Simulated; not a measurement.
**CFOSi (charge +1): density, localisation and related maps**

```yaml
atoms:
  - { symbol: C, position_ang: [-0.5422, 0.8556, -0.7121] }
  - { symbol: F, position_ang: [1.8328, -0.6757, -1.0739] }
  - { symbol: O, position_ang: [-1.3884, 1.4352, -1.1648] }
  - { symbol: Si, position_ang: [1.2232, -0.3600, 0.3602] }
```

Geometry: r2SCAN-D4/def2-SVP.

Computed with isolated molecule in a Gaussian basis; Kohn-Sham density functional theory, functional PBE0.

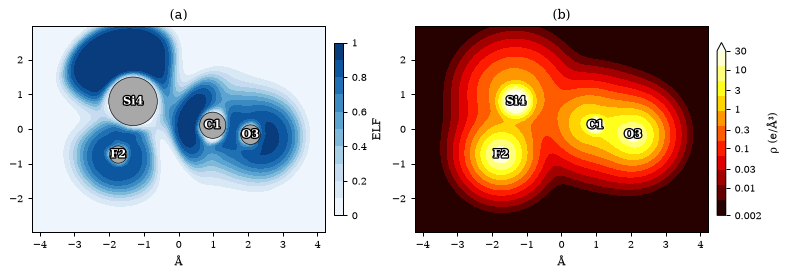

Figure 1. (a) ELF; (b) total electron density on the molecular plane. Grey discs cover the atomic cores in the ELF map.

Describe what can be read from this map.

The section cuts through C, F, O and Si sites. C–O (1.12 Å): ρ at the midpoint is about 4.3 e/Å³; the ELF peaks at about 0.85 between the atoms (a multiple bond). Si–F (1.59 Å): ρ at the midpoint is about 1.2 e/Å³; the ELF peaks at about 0.85 in the valence shell of F, 0.6 Å from its nucleus, and is about 0.45 at the midpoint. The ELF also peaks beside F2, O3 and Si4, away from the bonds: lone-pair regions.

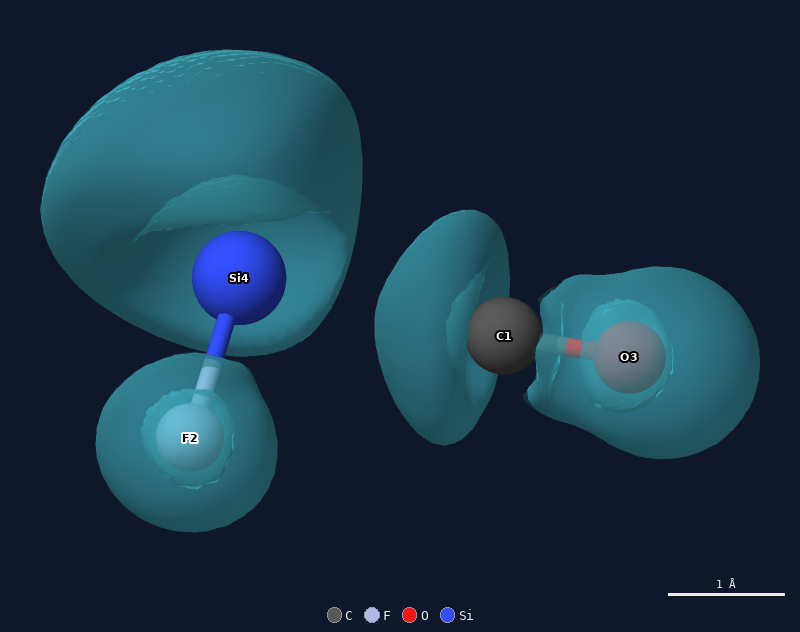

Figure 2. Isosurface of the electron localisation function at 0.75 (cyan), seen at a tilt. Core shells and regions of very low density are left out.

Describe the localisation domains.

At this value the surface marks out one region on O in which the atom's valence shell and bonds are merged, one lobe on Si, pointing away from the bonds (lone pairs), one region wrapped around C (its valence shell) and one region wrapped around F (its lone pairs, merged into a ring or cap).

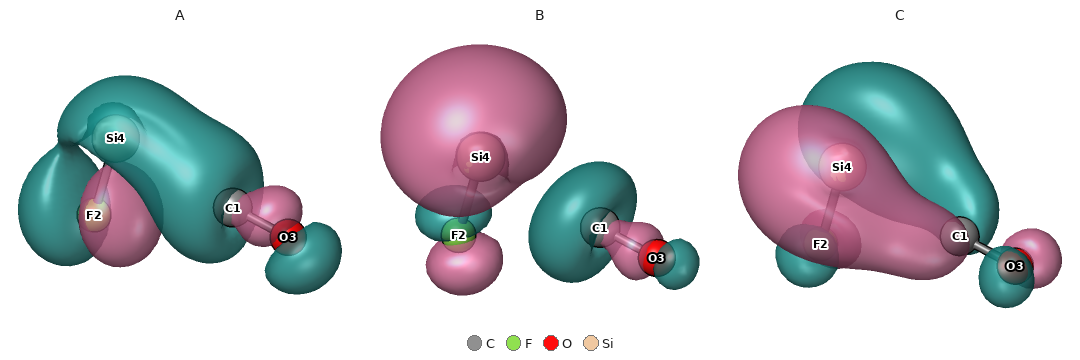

Figure 3. Three frontier orbitals at ±0.1 Å⁻³ᐟ² (teal and pink are the two phases), in no order.

Which picture is the HOMO−1, the HOMO and the LUMO?

A is the HOMO−1 (−18.65 eV). By Hirshfeld shares it lies mainly on F2 (about 50 %), C1 (about 25 %), Si4 (about 20 %) and O3 (about 10 %); it is symmetric in the molecular plane (an in-plane orbital: σ, lone-pair or in-plane π type). B is the HOMO (−15.71 eV). Its weight (Hirshfeld) is mainly on Si4 (about 70 %), C1 (about 15 %) and F2 (about 10 %); it is symmetric in the molecular plane (an in-plane orbital: σ, lone-pair or in-plane π type). C is the LUMO (−9.41 eV). It lies mainly on Si4 (about 75 %), C1 (about 10 %) and F2 (about 5 %); it changes sign across the molecular plane (π type).

What is the HOMO–LUMO gap?

6.30 eV between the orbital energies.

Run time: the run behind this (4 atoms in its input) took 6.3 s of wall time on one thread of AMD EPYC 7R43 (Zen 3). Command: `dft run input.yaml --threads 1 --pin off --max-ram 2610MiB --events-out events.jsonl --progress --plain --runs-dir runs`. The host was shared, so the time is rough. The program was a development build.
